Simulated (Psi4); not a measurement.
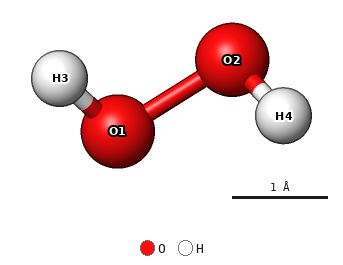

Figure 1. The input geometry (ball-and-stick view, seen on its broad side; atoms are numbered from 1 in the order of the input).

**Energy and gradient calculation, with input and output: H$_{2}$O$_{2}$**

System: H$_{2}$O$_{2}$.
Method: TPSSh/6-311+G**, RKS (Psi4 1.11).

The geometry comes from this level: PBE0-D4/def2-TZVP.

## The input (input.dat)
```
memory 1600 mb

molecule {
  O     -0.486800    -0.581100     0.030600
  O      0.048300     0.728400     0.206900
  H      0.186400    -1.117000     0.467400
  H      0.252100     0.969800    -0.704900
  symmetry c1
}

set globals {
  basis 6-311+G**
  reference rks
  scf_type df
  level_shift 0.5
}

result, w = gradient("tpssh", return_wfn=True)
```

Run on 1 thread of Intel Xeon (Granite Rapids), 16 GiB of memory available, shared host.

Launched with:
```bash
psi4 input.dat output.dat -n 1
```

## Log
```
Psi4 1.11 release

gradient() will perform analytic gradient computation.

   => Loading Basis Set <=

    Name: 6-311+G**
    Role: ORBITAL
    Keyword: BASIS

         ---------------------------------------------------------
                                   SCF
                              RKS Reference
                        1 Threads,   1525 MiB Core
         ---------------------------------------------------------

  ==> Geometry <==

    Molecular point group: c1
    Full point group: C1

    Geometry (in Angstrom), charge = 0, multiplicity = 1:

       Center              X                  Y                   Z               Mass
    ------------   -----------------  -----------------  -----------------  -----------------
         O           -0.293541768720    -0.646021863298    -0.074072360157    15.994914619570
         O            0.241558231280     0.663478136702     0.102227639843    15.994914619570
         H            0.379658231280    -1.181921863298     0.362727639843     1.007825032230
         H            0.445358231280     0.904878136702    -0.809572360157     1.007825032230

  Running in c1 symmetry.

  Rotational constants: A =     10.20079  B =      0.91052  C =      0.88068 [cm^-1]
  Rotational constants: A = 305812.07922  B =  27296.64642  C =  26402.17796 [MHz]
  Nuclear repulsion =   37.283118773714371

  Charge       = 0
  Multiplicity = 1
  Electrons    = 18
  Nalpha       = 9
  Nbeta        = 9

  ==> Algorithm <==

  SCF Algorithm Type is DF.
  DIIS enabled.
  MOM disabled.
  Fractional occupation disabled.
  Guess Type is SAD.
  Energy threshold   = 1.00e-08
  Density threshold  = 1.00e-08
  Integral threshold = 1.00e-12

  ==> Primary Basis <==

  Basis Set: 6-311+G**
    Blend: 6-311+G**
    Number of shells: 28
    Number of basis functions: 56
    Number of Cartesian functions: 58
    Spherical Harmonics?: true
    Max angular momentum: 2

  ==> DFT Potential <==

   => LibXC <=

    Version 7.1.2

   => Composite Functional: TPSSH <=

    TPSSh Hyb-GGA Exchange-Correlation Functional

    Deriv               =              1
    GGA                 =           TRUE
    Meta                =           TRUE

    Exchange Hybrid     =           TRUE
    MP2 Hybrid          =          FALSE

   => Exchange Functionals <=

    0.9000   Tao, Perdew, Staroverov & Scuseria

   => Exact (HF) Exchange <=

    0.1000               HF

   => Correlation Functionals <=

    1.0000   Tao, Perdew, Staroverov & Scuseria

   => LibXC Density Thresholds  <==

    XC_HYB_MGGA_XC_TPSSH:  1.00E-15

   => Molecular Quadrature <=

    Radial Scheme          =       TREUTLER
    Pruning Scheme         =           NONE
    Nuclear Scheme         =       TREUTLER

    Blocking Scheme        =         OCTREE
    BS radius alpha        =              1
    Pruning alpha          =              1
    Radial Points          =             75
    Spherical Points       =            302
    Total Points           =          88377
    Total Blocks           =            706
    Max Points             =            256
    Max Functions          =             56
    Weights Tolerance      =       1.00E-15

   => Loading Basis Set <=

    Name: (6-311+G** AUX)
    Role: JKFIT
    Keyword: DF_BASIS_SCF

  ==> Integral Setup <==

  DFHelper Memory: AOs need 0.007 GiB; user supplied 0.791 GiB.
  SCF_SUBTYPE=INCORE selected. In-core MEM_DF algorithm will be used.
  Using in-core AOs.

  ==> MemDFJK: Density-Fitted J/K Matrices <==

    J tasked:                   Yes
    K tasked:                   Yes
    wK tasked:                   No
    Memory [MiB]:               809
    Algorithm:                 Core
    Schwarz Cutoff:           1E-12
    Mask sparsity (%):       0.0000
    Fitting Condition:        1E-10

   => Auxiliary Basis Set <=

  Basis Set: (6-311+G** AUX)
    Blend: HEAVY-AUG-CC-PVTZ-JKFIT
    Number of shells: 80
    Number of basis functions: 268
    Number of Cartesian functions: 332
    Spherical Harmonics?: true
    Max angular momentum: 4

  Cached 100.0% of DFT collocation blocks in 0.327 [GiB].

  Minimum eigenvalue in the overlap matrix is 1.4087719343E-03.
  Reciprocal condition number of the overlap matrix is 2.3617100055E-04.
    Using symmetric orthogonalization.

  ==> Pre-Iterations <==

  SCF Guess: Superposition of Atomic Densities via on-the-fly atomic UHF (no occupation information).

   -------------------------
    Irrep   Nso     Nmo
   -------------------------
     A         56      56
   -------------------------
    Total      56      56
   -------------------------

  ==> Iterations <==

                           Total Energy        Delta E     RMS |[F,P]|

   @DF-RKS iter SAD:  -151.17772637834889   -1.51178e+02   0.00000e+00
   @DF-RKS iter   1:  -151.47802541089416   -3.00299e-01   1.02033e-02 DIIS/ADIIS/SHIFT
   @DF-RKS iter   2:  -151.56212043836513   -8.40950e-02   6.22775e-03 DIIS/ADIIS
   @DF-RKS iter   3:  -151.59459670396708   -3.24763e-02   6.48453e-04 DIIS/ADIIS
   @DF-RKS iter   4:  -151.59498844641774   -3.91742e-04   1.80516e-04 DIIS/ADIIS
   @DF-RKS iter   5:  -151.59502510591261   -3.66595e-05   1.53095e-05 DIIS
   @DF-RKS iter   6:  -151.59502540128352   -2.95371e-07   1.10004e-06 DIIS
   @DF-RKS iter   7:  -151.59502540244196   -1.15844e-09   3.23361e-07 DIIS
   @DF-RKS iter   8:  -151.59502540238981    5.21538e-11   3.89995e-07 DIIS
   @DF-RKS iter   9:  -151.59502540255284   -1.63027e-10   1.50974e-08 DIIS
   @DF-RKS iter  10:  -151.59502540255301   -1.70530e-13   1.42036e-09 DIIS
  Energy and wave function converged.

  ==> Post-Iterations <==

   Electrons on quadrature grid:
      Ntotal   =   17.9999995864 ; deviation = -4.136e-07

    Orbital Energies [Eh]
    ---------------------

    Doubly Occupied:

       1A    -19.114403     2A    -19.114369     3A     -1.118139
       4A     -0.887719     5A     -0.531911     6A     -0.483012
       7A     -0.413170     8A     -0.307999     9A     -0.267501

    Virtual:

      10A     -0.008256    11A      0.026522    12A      0.076566
      13A      0.145302    14A      0.148830    15A      0.179490
      16A      0.190258    17A      0.193738    18A      0.207208
      19A      0.273274    20A      0.318570    21A      0.459147
      22A      0.471433    23A      0.931604    24A      0.952313
      25A      0.952959    26A      0.958600    27A      1.017408
      28A      1.053538    29A      1.262519    30A      1.263235
      31A      1.382393    32A      1.420694    33A      1.489964
      34A      1.598973    35A      1.978166    36A      2.008870
      37A      2.431809    38A      2.516471    39A      2.578555
      40A      2.631467    41A      2.715319    42A      3.068787
      43A      3.111261    44A      3.234028    45A      3.329780
      46A      3.631867    47A      3.748852    48A      3.872942
      49A      4.742848    50A      4.900547    51A      4.942767
      52A      5.338147    53A      5.478593    54A      5.694930
      55A     49.964337    56A     49.995265

    Final Occupation by Irrep:
              A
    DOCC [     9 ]
    NA   [     9 ]
    NB   [     9 ]

  @DF-RKS Final Energy:  -151.59502540255301

   => Energetics <=

    Nuclear Repulsion Energy =             37.2831187737143708
    One-Electron Energy =                -282.2228072173511464
    Two-Electron Energy =                 109.5045216106562691
    DFT Exchange-Correlation Energy =     -16.1598585695724921
    Empirical Dispersion Energy =           0.0000000000000000
    VV10 Nonlocal Energy =                  0.0000000000000000
    Total Energy =                       -151.5950254025530057

Computation Completed

Properties will be evaluated at   0.000000,   0.000000,   0.000000 [a0]

Properties computed using the SCF density matrix

 Multipole Moments:

 ------------------------------------------------------------------------------------
     Multipole            Electronic (a.u.)      Nuclear  (a.u.)        Total (a.u.)
 ------------------------------------------------------------------------------------

 L = 1.  Multiply by 2.5417464519 to convert [e a0] to [Debye]
 Dipole X            :         -0.1402351            0.7731780            0.6329429
 Dipole Y            :          0.0471159           -0.2596362           -0.2125203
 Dipole Z            :          0.0759721           -0.4187680           -0.3427959
 Magnitude           :                                                    0.7505269

 ------------------------------------------------------------------------------------

	total time  =          3 seconds =       0.05 minutes

         ------------------------------------------------------------
                                   SCF GRAD
         ------------------------------------------------------------

  ==> Geometry <==

    Molecular point group: c1
    Full point group: C1

    Geometry (in Angstrom), charge = 0, multiplicity = 1:

       Center              X                  Y                   Z               Mass
    ------------   -----------------  -----------------  -----------------  -----------------
         O           -0.293541768720    -0.646021863298    -0.074072360157    15.994914619570
         O            0.241558231280     0.663478136702     0.102227639843    15.994914619570
         H            0.379658231280    -1.181921863298     0.362727639843     1.007825032230
         H            0.445358231280     0.904878136702    -0.809572360157     1.007825032230

  Nuclear repulsion =   37.283118773714371

  ==> Basis Set <==

  Basis Set: 6-311+G**
    Blend: 6-311+G**
    Number of shells: 28
    Number of basis functions: 56
    Number of Cartesian functions: 58
    Spherical Harmonics?: true
    Max angular momentum: 2

  ==> DFJKGrad: Density-Fitted SCF Gradients <==

    Gradient:                    1
    J tasked:                  Yes
    K tasked:                  Yes
    wK tasked:                  No
    Integrals threads:           1
    Memory [MiB]:             1144
    Schwarz Cutoff:          1E-12
    Fitting Condition:       1E-10

   => Auxiliary Basis Set <=

  Basis Set: (6-311+G** AUX)
    Blend: HEAVY-AUG-CC-PVTZ-JKFIT
    Number of shells: 80
    Number of basis functions: 268
    Number of Cartesian functions: 332
    Spherical Harmonics?: true
    Max angular momentum: 4

  ==> DFT Potential <==

   => LibXC <=

    Version 7.1.2

   => Composite Functional: TPSSH <=

    TPSSh Hyb-GGA Exchange-Correlation Functional

    Deriv               =              1
    GGA                 =           TRUE
    Meta                =           TRUE

    Exchange Hybrid     =           TRUE
    MP2 Hybrid          =          FALSE

   => Exchange Functionals <=

    0.9000   Tao, Perdew, Staroverov & Scuseria

   => Exact (HF) Exchange <=

    0.1000               HF

   => Correlation Functionals <=

    1.0000   Tao, Perdew, Staroverov & Scuseria

   => LibXC Density Thresholds  <==

    XC_HYB_MGGA_XC_TPSSH:  1.00E-15

   => Molecular Quadrature <=

    Radial Scheme          =       TREUTLER
    Pruning Scheme         =           NONE
    Nuclear Scheme         =       TREUTLER

    Blocking Scheme        =         OCTREE
    BS radius alpha        =              1
    Pruning alpha          =              1
    Radial Points          =             75
    Spherical Points       =            302
    Total Points           =          88377
    Total Blocks           =            706
    Max Points             =            256
    Max Functions          =             56
    Weights Tolerance      =       1.00E-15

  -Total Gradient:
     Atom            X                  Y                   Z
    ------   -----------------  -----------------  -----------------
       1        0.009359092719     0.013584915722     0.004194333303
       2       -0.005768185168    -0.014782914705    -0.006131583190
       3       -0.002827620735     0.002957867128    -0.002402899965
       4       -0.000758167461    -0.001761589955     0.004337383455

	total time  =          1 seconds =       0.02 minutes

    Psi4 run time: 0:00:04.13
```

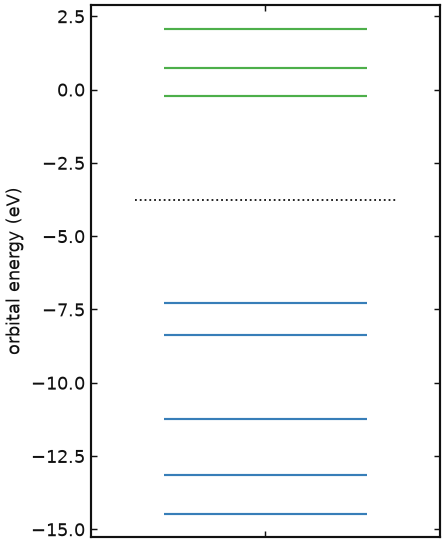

Figure 2. Orbital energies near the frontier; the dotted line parts filled from empty levels, and levels within 0.02 eV of each other stand side by side. Highest filled −7.28 eV, lowest empty −0.22 eV, 7.06 eV apart.

## Results in brief

| quantity | value |
| --- | --- |
| outcome | converged |
| total energy | −151.595025 hartree |
| basis functions | 56 |
| largest force | 0.875 eV/Å |
| HOMO | −7.28 eV |
| LUMO | −0.22 eV |
| dipole moment | 1.91 D |
| wall time | 5.1 s |
| peak memory | 0.54 GiB |
